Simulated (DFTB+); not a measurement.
# [C3H3O2]− (SMILES C=CC(=O)[O-]) at DFTB2-D4

Aim: the vertical ionisation energy of [C3H3O2]− at DFTB2-D4, from 2 runs. 

Program for the calculation: DFTB+ 25.1.

6 further runs of the same task are left out: 6 set aside as unsound or not needed.

**1. The system as given**

[C3H3O2]− has 8 atoms, charge -1, and is taken as a singlet. As SMILES, `C=CC(=O)[O-]`. Geometry: relaxed at GFN2-xTB. This is one conformer, not always the lowest.

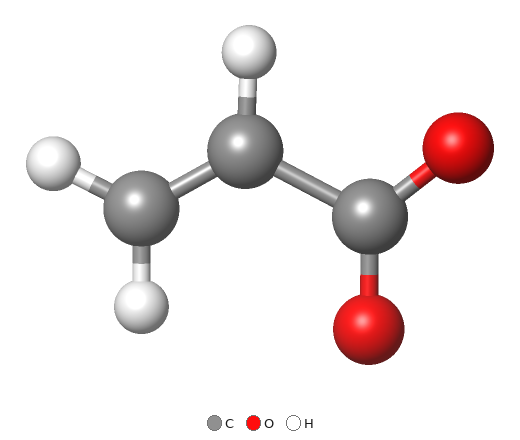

The structure, seen from a chosen angle (carbon grey, oxygen red, hydrogen white).

**2. Energy and gradient at DFTB2-D4**

File mol.gen:

```
8 C
C O H
   1  1     -0.733420      0.827850      0.577220
   2  1     -0.344000     -0.356000      0.143270
   3  1      0.959050     -0.579460     -0.667460
   4  2      1.163100     -1.758690     -1.005600
   5  2      1.651940      0.425420     -0.890980
   6  3     -1.644040      0.998670      1.144180
   7  3     -0.126490      1.695560      0.367480
   8  3     -0.926140     -1.253360      0.331890
```

File dftb_in.hsd:

```
# DFTB2 energy and gradient
Geometry = GenFormat {
  <<< "mol.gen"
}

Hamiltonian = DFTB {
  SCC = Yes
  SlaterKosterFiles = Type2FileNames {
    Prefix = "slakos/"
    Separator = ""
    Suffix = ".spl"
    LowerCaseTypeName = Yes
  }
  MaxAngularMomentum {
    C = "p"
    O = "p"
    H = "s"
  }
  Charge = -1
  SCCTolerance = 1e-08
  MaxSCCIterations = 300
  Filling = Fermi {
    Temperature [Kelvin] = 300
  }
  SpinPolarisation = Colinear {
    UnpairedElectrons = 0
  }
  SpinConstants {
    ShellResolvedSpin = No
    C = -0.023
    O = -0.028
    H = -0.072
  }
  Dispersion = DftD4 {
    s6 = 1.0
    s8 = 1.2916225
    s9 = 0.0
    a1 = 0.5965326
    a2 = 4.8778602
  }
}

Analysis {
  PrintForces = Yes
}

Options {
  WriteResultsTag = Yes
}

ParserOptions {
  ParserVersion = 14
}
```

The run is started by

```bash
$ dftb+ > dftb.out
```

The log of the run:

```text
|  DFTB+ development version (commit: a23bfb2)

Reading input file 'dftb_in.hsd'
Parser version: 14

--------------------------------------------------------------------------------
Reading SK-files:
./slakos/cc.spl
./slakos/co.spl
./slakos/ch.spl
./slakos/oo.spl
./slakos/oh.spl
./slakos/hh.spl
Done.

Processed input in HSD format written to 'dftb_pin.hsd'

Starting initialization...
--------------------------------------------------------------------------------
WARNING!
-> Dipole printed for a charged system : origin dependent quantity
OpenMP threads:              1
Chosen random seed:          446717976
Current stacksize:           unlimited
Mode:                        Static calculation
Self consistent charges:     Yes
SCC-tolerance:                 0.100000E-07
Max. scc iterations:                    300
Shell resolved Hubbard:      No
Spin polarisation:           Yes
Nr. of up electrons:            14.000000
Nr. of down electrons:          14.000000
Periodic boundaries:         No
Electronic solver:           Relatively robust
Mixer:                       Broyden mixer
Mixing parameter:                  0.200000
Nr. of chrg. vec. in memory:            300
Max. SCC-cycles:                        300
Electronic temperature:              0.950045E-03 H      0.258520E-01 eV
Initial charges:             Set automatically (system chrg:  -0.100E+01)
Included shells:             C:  s, p
                             O:  s, p
                             H:  s
Using DFT-D4 dispersion corrections
Spin coupling constants:     C   1(s)-1(s):  -0.230000E-01
                             C   1(s)-2(p):  -0.230000E-01
                             C   2(p)-1(s):  -0.230000E-01
                             C   2(p)-2(p):  -0.230000E-01
                             O   1(s)-1(s):  -0.280000E-01
                             O   1(s)-2(p):  -0.280000E-01
                             O   2(p)-1(s):  -0.280000E-01
                             O   2(p)-2(p):  -0.280000E-01
                             H   1(s)-1(s):  -0.720000E-01
Extra options:
                             Mulliken analysis
                             Force calculation
Force type                   original

--------------------------------------------------------------------------------

***  Geometry step: 0

 iSCC Total electronic   Diff electronic      SCC error
    1   -0.13265700E+02    0.00000000E+00    0.55915363E+00
    2   -0.13280996E+02   -0.13265700E+02    0.29231846E+00
    3   -0.13299890E+02   -0.15296786E-01    0.19131049E+00
    4   -0.13310790E+02   -0.18893654E-01    0.23338155E-01
    5   -0.13310891E+02   -0.10900083E-01    0.14467637E-01
    6   -0.13310923E+02   -0.10105934E-03    0.26624835E-02
    7   -0.13310925E+02   -0.32128573E-04    0.50437908E-03
    8   -0.13310925E+02   -0.13600132E-05    0.16726090E-03
    9   -0.13310925E+02   -0.15065315E-06    0.16797182E-03
   10   -0.13310925E+02   -0.15930357E-07    0.49464839E-04
   11   -0.13310925E+02   -0.15861909E-07    0.17987525E-04
   12   -0.13310925E+02   -0.11634604E-08    0.15263392E-05
   13   -0.13310925E+02   -0.15753976E-09    0.37758195E-07
   14   -0.13310925E+02   -0.15774049E-11    0.89385374E-07
   15   -0.13310925E+02    0.35527137E-14    0.12520198E-08

Total Energy:                      -12.9160174859 H         -351.4627 eV
Extrapolated to 0K:                -12.9160174859 H         -351.4627 eV
Total Mermin free energy:          -12.9160174859 H         -351.4627 eV
Force related energy:              -12.9160174859 H         -351.4627 eV

--------------------------------------------------------------------------------
--------------------------------------------------------------------------------
--------------------------------------------------------------------------------
Missing                                +       0.01 (100.0%)       0.01 (100.0%)
Total                                  =       0.01 (100.0%)       0.01 (100.0%)
--------------------------------------------------------------------------------
```

detailed.out:

```text
Fermi distribution function

Calculation with static geometry

********************************************************************************
 iSCC Total electronic   Diff electronic      SCC error
   15   -0.13310925E+02    0.35527137E-14    0.12520198E-08
********************************************************************************

 Total charge:    -1.00000000

 Atomic gross charges (e)
 Atom           Charge
    1      -0.23273779
    2      -0.15155854
    3       0.56268528
    4      -0.66030171
    5      -0.65005160
    6       0.02215931
    7       0.07203237
    8       0.03777267

Nr. of electrons (up):     14.00000000
Atom populations (up)
 Atom       Population
    1       2.11636889
    2       2.07577927
    3       1.71865736
    4       3.33015085
    5       3.32502580
    6       0.48892034
    7       0.46398382
    8       0.48111366

l-shell populations (up)
 Atom Sh.   l       Population
    1   1   0       0.62345368
    1   2   1       1.49291521
    2   1   0       0.63227369
    2   2   1       1.44350557
    3   1   0       0.51316665
    3   2   1       1.20549071
    4   1   0       0.88399104
    4   2   1       2.44615981
    5   1   0       0.88283733
    5   2   1       2.44218847
    6   1   0       0.48892034
    7   1   0       0.46398382
    8   1   0       0.48111366

Orbital populations (up)
 Atom Sh.   l   m       Population  Label
    1   1   0   0       0.62345368  s
    1   2   1  -1       0.48560490  p_y
    1   2   1   0       0.52503941  p_z
    1   2   1   1       0.48227090  p_x
    2   1   0   0       0.63227369  s
    2   2   1  -1       0.45857491  p_y
    2   2   1   0       0.47621469  p_z
    2   2   1   1       0.50871597  p_x
    3   1   0   0       0.51316665  s
    3   2   1  -1       0.38570122  p_y
    3   2   1   0       0.41728558  p_z
    3   2   1   1       0.40250391  p_x
    4   1   0   0       0.88399104  s
    4   2   1  -1       0.72287766  p_y
    4   2   1   0       0.81366907  p_z
    4   2   1   1       0.90961308  p_x
    5   1   0   0       0.88283733  s
    5   2   1  -1       0.78712137  p_y
    5   2   1   0       0.82289874  p_z
    5   2   1   1       0.83216836  p_x
    6   1   0   0       0.48892034  s
    7   1   0   0       0.46398382  s
    8   1   0   0       0.48111366  s

Nr. of electrons (down):     14.00000000
Atom populations (down)
 Atom       Population
    1       2.11636889
    2       2.07577927
    3       1.71865736
    4       3.33015085
    5       3.32502580
    6       0.48892034
    7       0.46398382
    8       0.48111366

l-shell populations (down)
 Atom Sh.   l       Population
    1   1   0       0.62345368
    1   2   1       1.49291521
    2   1   0       0.63227369
    2   2   1       1.44350557
    3   1   0       0.51316665
    3   2   1       1.20549071
    4   1   0       0.88399104
    4   2   1       2.44615981
    5   1   0       0.88283733
    5   2   1       2.44218847
    6   1   0       0.48892034
    7   1   0       0.46398382
    8   1   0       0.48111366

Orbital populations (down)
 Atom Sh.   l   m       Population  Label
    1   1   0   0       0.62345368  s
    1   2   1  -1       0.48560490  p_y
    1   2   1   0       0.52503941  p_z
    1   2   1   1       0.48227090  p_x
    2   1   0   0       0.63227369  s
    2   2   1  -1       0.45857491  p_y
    2   2   1   0       0.47621469  p_z
    2   2   1   1       0.50871597  p_x
    3   1   0   0       0.51316665  s
    3   2   1  -1       0.38570122  p_y
    3   2   1   0       0.41728558  p_z
    3   2   1   1       0.40250391  p_x
    4   1   0   0       0.88399104  s
    4   2   1  -1       0.72287766  p_y
    4   2   1   0       0.81366907  p_z
    4   2   1   1       0.90961308  p_x
    5   1   0   0       0.88283733  s
    5   2   1  -1       0.78712137  p_y
    5   2   1   0       0.82289874  p_z
    5   2   1   1       0.83216836  p_x
    6   1   0   0       0.48892034  s
    7   1   0   0       0.46398382  s
    8   1   0   0       0.48111366  s

Spin  up
Fermi level:                         0.1059858993 H            2.8840 eV
Band energy:                        -2.6275502532 H          -71.4993 eV
TS:                                  0.0000000000 H            0.0000 eV
Band free energy (E-TS):            -2.6275502532 H          -71.4993 eV
Extrapolated E(0K):                 -2.6275502532 H          -71.4993 eV
Input / Output electrons (up):     14.0000000000     14.0000000000

Spin  down
Fermi level:                         0.1059858993 H            2.8840 eV
Band energy:                        -2.6275502532 H          -71.4993 eV
TS:                                  0.0000000000 H            0.0000 eV
Band free energy (E-TS):            -2.6275502532 H          -71.4993 eV
Extrapolated E(0K):                 -2.6275502532 H          -71.4993 eV
Input / Output electrons (down):     14.0000000000     14.0000000000

Energy H0:                         -13.5054053714 H         -367.5008 eV
Energy SCC:                          0.1944804093 H            5.2921 eV
Energy SPIN:                         0.0000000000 H            0.0000 eV
Total Electronic energy:           -13.3109249622 H         -362.2087 eV
Repulsive energy:                    0.3975204236 H           10.8171 eV
Dispersion energy:                  -0.0026129473 H           -0.0711 eV
Total energy:                      -12.9160174859 H         -351.4627 eV
Extrapolated to 0:                 -12.9160174859 H         -351.4627 eV
Total Mermin free energy:          -12.9160174859 H         -351.4627 eV
Force related energy:              -12.9160174859 H         -351.4627 eV

Non-constrained calculation

SCC converged

Total Forces
    1     -0.006026868392      0.005357864986      0.004429129398
    2      0.003596319842     -0.008697644758     -0.003608595393
    3     -0.013379081430      0.005072469296      0.008881896113
    4      0.007028982770     -0.040142589190     -0.011567060473
    5      0.022920069126      0.033367734874     -0.007413071319
    6     -0.009323762738      0.001873754971      0.005839082256
    7      0.006578131995      0.010818149048     -0.001979205958
    8     -0.011393791174     -0.007649739227      0.005417825375

Maximal derivative component:        0.401426E-01 au

Warning: dipole moment is not defined absolutely!
Dipole moment:   -2.19188205    0.97674757    1.46627398 au
Dipole moment:   -5.57120891    2.48264489    3.72689701 Debye
```

It took 0.06 s on 1 thread of Intel Xeon 6975P-C (Granite Rapids), shared host.

(Continued in part 2 of 2.)
